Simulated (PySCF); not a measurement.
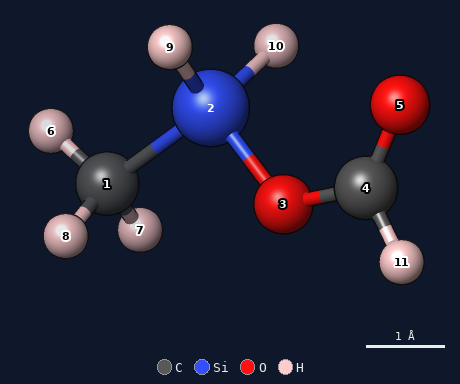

This is the input geometry for a relaxation of C2H6O2Si. Style: ball-and-stick. Shown at a tilt.

The start comes from GFN2-xTB.

These are results of PBE0-D3(BJ)/def2-SVP geometry optimisation, gas phase in PySCF, not measurements.

```xyz
11

C    -1.7514   -0.6257   -0.1319
Si   -0.3125    0.5996   -0.0976
O     0.9915   -0.4290    0.1501
C     2.2253   -0.0075    0.2428
O     2.5809    1.1294    0.1623
H    -2.6917   -0.0969   -0.2429
H    -1.6650   -1.3226   -0.9608
H    -1.8040   -1.2103    0.7824
H    -0.3738    1.5278    1.0282
H    -0.1133    1.2895   -1.3694
H     2.9194   -0.8516    0.4108
```

Predict the outcome.

Answer. Over 6 geometry steps the energy falls by 9.27 kJ/mol. H11 moves most after the best rigid fit: 0.11 Å. By element the largest moves are H 0.11 Å, O 0.10 Å, Si 0.06 Å, C 0.03 Å. Among the contacts that change: Si2–O3 1.679 → 1.727 Å, C1–Si2 1.890 → 1.861 Å, Si2–H10 1.461 → 1.488 Å, O3–C4 1.307 → 1.327 Å. Bond angles that change, for instance: Si2–O3–C4 123.1° → 119.3°, C1–Si2–O3 101.3° → 104.1°. The run took about 40 core-seconds on a shared host.

Step by step:

```tsv
step	E − E(0), kJ/mol
0	0.00
1	-8.23
2	-8.87
3	-7.36
4	-9.03
5	-9.27
6	-9.27
```

Final geometry:

```xyz
11

C    -1.7749   -0.6052   -0.1375
Si   -0.3063    0.5366   -0.0868
O     1.0377   -0.5169    0.1689
C     2.2594   -0.0034    0.2443
O     2.5149    1.1651    0.1551
H    -2.7048   -0.0289   -0.2627
H    -1.6931   -1.3127   -0.9763
H    -1.8519   -1.1831    0.7959
H    -0.3833    1.4956    1.0488
H    -0.1118    1.2534   -1.3766
H     3.0196   -0.7979    0.4010
```

The end point in the same view:

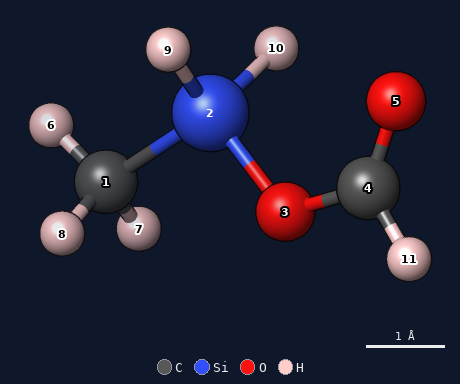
